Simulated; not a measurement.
```sh
dft run in.yaml --threads 2 --pin off --events-out ev --progress --plain --max-ram 4352MiB
```

```yaml
crystal:
  periodic: [false, false, false]
  atoms:
    - {symbol: N, position_ang: [-0.118177, -0.871928, 0.292268]}
    - {symbol: Si, position_ang: [0.170823, 0.426202, -0.438575]}
    - {symbol: H, position_ang: [0.047622, 2.436555, 0.408211]}
    - {symbol: H, position_ang: [-0.381442, -1.432866, 1.085011]}
    - {symbol: H, position_ang: [0.569314, 1.108800, -1.672384]}
    - {symbol: H, position_ang: [-0.155629, 1.930060, 0.953481]}
basis:
  gaussian: {orbitals: def2-TZVPP}
total_charge: 1
hamiltonian: {xc: {name: wB97M-V}}
```

Describe the molecule in this file.

The species is H₄NSi⁺. Judged by distances it falls into 2 fragments: H2NSi, H2. The point group is Cs. All atoms lie on one plane. Coordination: 1 N bent; 1 Si bent.

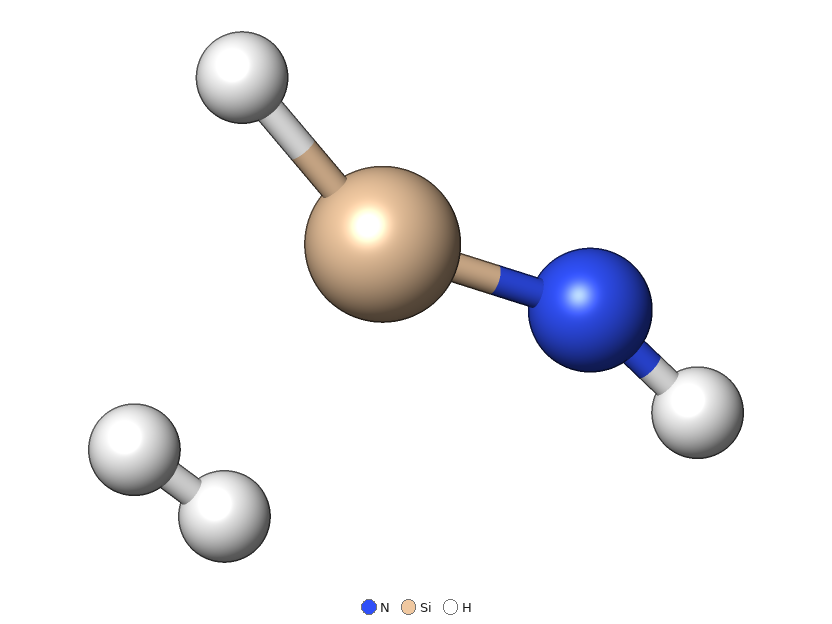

The wB97M-V/def2-TZVPP run behind this (6 atoms in its input) needed 2.7 s on 2 threads of AMD EPYC 7R13. The host was shared, so the time is rough. The program was a development build.
